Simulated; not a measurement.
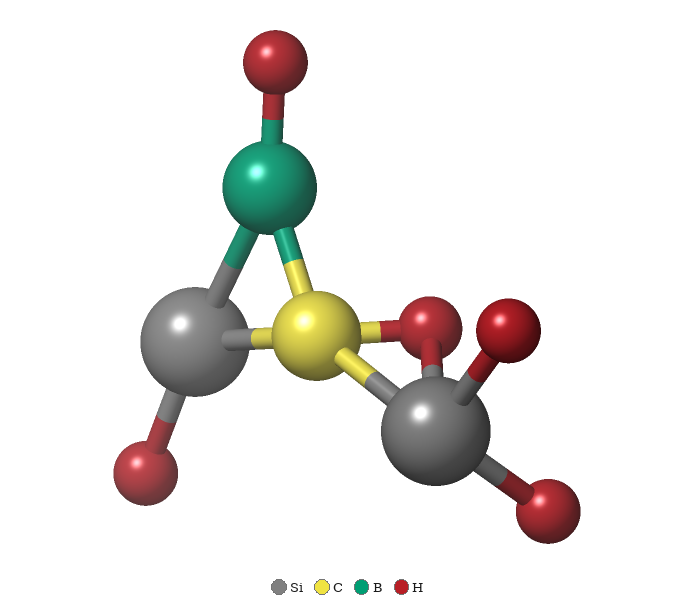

Starting geometry of the run.

Input:

```yaml
crystal:
  periodic: [false, false, false]
  atoms:
    - {symbol: Si, position_ang: [0.824499, 1.389957, -1.256581]}
    - {symbol: C, position_ang: [0.227323, 0.261920, -0.056681]}
    - {symbol: B, position_ang: [1.273051, 1.098176, 0.561353]}
    - {symbol: Si, position_ang: [-0.907638, -1.115627, 0.394156]}
    - {symbol: H, position_ang: [0.369394, 1.506162, -2.670715]}
    - {symbol: H, position_ang: [1.920180, 1.376935, 1.513938]}
    - {symbol: H, position_ang: [0.614771, -0.715710, 0.076453]}
    - {symbol: H, position_ang: [-0.640480, -2.290422, -0.479046]}
    - {symbol: H, position_ang: [-0.748143, -1.534457, 1.812471]}
basis:
  gaussian: {orbitals: def2-SVP}
hamiltonian: {xc: pbe, dispersion: d4}
relax: {f_tol: 0.03, max_steps: 250}
```

It was started with:

```sh
dft run in.yaml --threads 2 --pin off --events-out ev --progress --plain --max-ram 4352MiB
```

Output (its end):

```
994 factors; their error is unknown
mean field -17528.40998431 eV, -644.1571857405 hartree, gradient 1.8e-5 eV, S^2 0.000000; 1 other end points of the search recorded, 0 dependent functions left out
the calculation of the forces begins
reference -17528.41002028 eV, -644.1571870624 hartree; 22, 22 occupied and 67, 67 virtual orbitals, 994 factors
Total energy: -17528.63923669 eV, -644.1656106098 hartree
Atom 0 at     0.870704     1.411494    -1.268560 Å, force     0.001713    -0.009800     0.013152 eV/Å
Atom 1 at     0.346867     0.155833    -0.044523 Å, force     0.013477     0.011240     0.006615 eV/Å
Atom 2 at     1.218058     1.272987     0.574396 Å, force    -0.025758     0.007785    -0.021377 eV/Å
Atom 3 at    -0.972547    -1.074819     0.559912 Å, force     0.005810    -0.001562    -0.003966 eV/Å
Atom 4 at     0.553443     1.449082    -2.736606 Å, force     0.000660     0.003321    -0.003871 eV/Å
Atom 5 at     1.722024     1.670760     1.594870 Å, force     0.009201    -0.003635     0.008540 eV/Å
Atom 6 at     0.771491    -0.949202    -0.042360 Å, force     0.001157    -0.008749    -0.002497 eV/Å
Atom 7 at    -1.144258    -2.138092    -0.510601 Å, force    -0.005123     0.001200     0.002275 eV/Å
Atom 8 at    -0.432825    -1.821110     1.768821 Å, force    -0.001136     0.000199     0.001128 eV/Å
Dipole moment:    -0.020993    -0.051559    -0.260177 e Å
```

The run behind this (9 atoms in its input) took 15 s (wall time) on 2 threads of Arm Neoverse V1. The host was shared, so the time is rough. The program was a development build.
